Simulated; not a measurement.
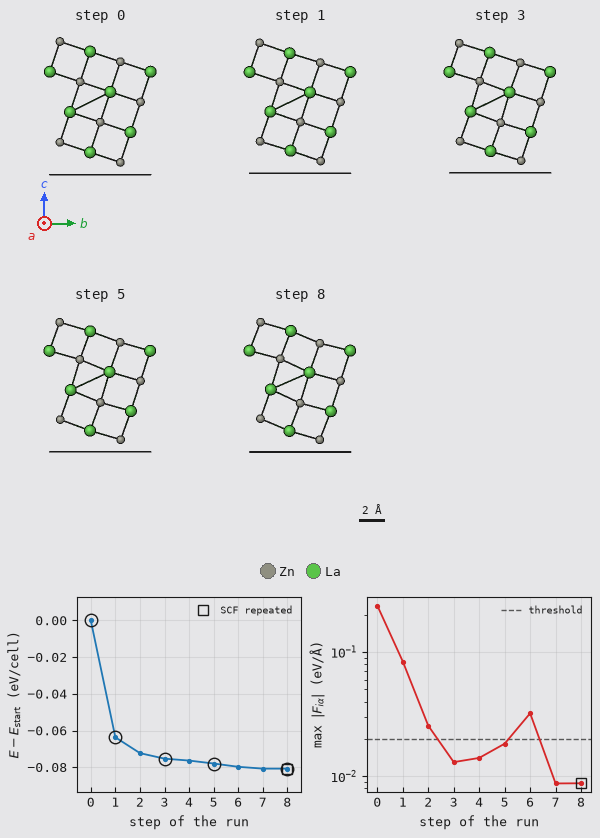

Frames of a relaxation of a slab of composition La$_{6}$Zn$_{7}$ (cut from the Pm-3m phase), marked on the history of the run. The picture is a ball-and-stick view of the 2 × 1 repeat of the cell, outlined in the plane, without the vacuum, seen along the a axis.

The slab is the (2 1 0) face of LaZn.

These are results of DFT PBEsol, scalar-relativistic, plane waves, PAW, not measurements. Settings: plane-wave cutoff 420 eV; k-point mesh 9 × 5 × 1; occupations gaussian; smearing width 0.1 eV; no spin polarisation; dipole correction; atoms relaxed in a fixed cell; force threshold 0.02 eV/Å; at most 60 steps.

Describe the path.

The largest moves relative to the layer's centre, 0.22 Å, are those of Zn atoms. By element the largest moves are Zn 0.22 Å, La 0.15 Å. The cell doesn't change. Among the contacts that change: La–La 3.689 → 3.452 Å, La–Zn 3.195 → 3.062 Å, La–Zn 3.195 → 3.111 Å, La–Zn 3.195 → 3.140 Å. Bond angles that change, for instance: La–Zn–La 180.0° → 172.4°, Zn–La–Zn 180.0° → 174.4°, La–Zn–La 109.5° → 113.8°. Over 7 accepted moves (8 points after the start) the energy falls by 80.8 meV per cell of the calculation. Largest force component: 0.24 eV/Å at the start, 0.0088 eV/Å at the end. 1 step only repeated the SCF at the same geometry. The forces were under the threshold at step 3, but the run went on from there. From step 0 to 1: La atoms move most (0.14 Å), energy −63.7 meV per cell of the calculation. From step 1 to 3: Zn atoms move most (0.07 Å), energy −11.6 meV per cell of the calculation. From step 3 to 5: Zn atoms move most (0.06 Å), energy −2.6 meV per cell of the calculation. From step 5 to 8: Zn atoms move most (0.08 Å), energy −2.8 meV per cell of the calculation.

```
step  E − E(0), meV/atom  largest force component, eV/Å                         note
   0                0.00                         0.2363                             
   1               -4.90                         0.0839                             
   2               -5.56                         0.0255                             
   3               -5.79                         0.0130                             
   4               -5.87                         0.0141                             
   5               -6.00                         0.0183                             
   6               -6.14                         0.0322                             
   7               -6.21                         0.0088                             
   8               -6.21                         0.0088  same geometry, SCF repeated
```

Time and hardware: the PBEsol relaxation behind this (13 atoms in its input) took 7.4 min (wall time) on 4 threads of Arm Neoverse V2, with a peak memory of 2.2 GiB. The command was `dft run input.yaml --threads 4 --pin off --max-ram 10240MiB --backend cpu --events-out ev --progress --plain --runs-dir out`. The host was shared, so the time is rough. The program was a development build.
